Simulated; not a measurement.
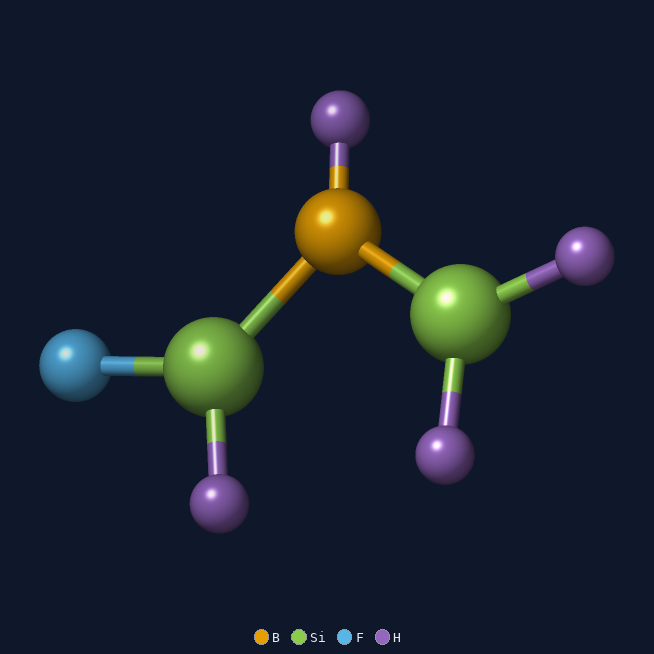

The picture shows a molecular structure as a ball-and-stick model.

The computed structure is the end point of a PBE-D4/def2-SVP optimisation. No frequency run is at hand to confirm it as a minimum.

Describe the molecule.

It has 8 atoms: 1 boron, 1 fluorine, 4 hydrogen and 2 silicon (BFH4Si2). All atoms lie on one plane. Coordination: 1 B trigonal planar; 2 Si trigonal planar.

Time and hardware: the calculation behind this (8 atoms in its input) took 82 s of wall time on 2 threads of Arm Neoverse V2. The host was shared, so the time is rough. The program was a development build.
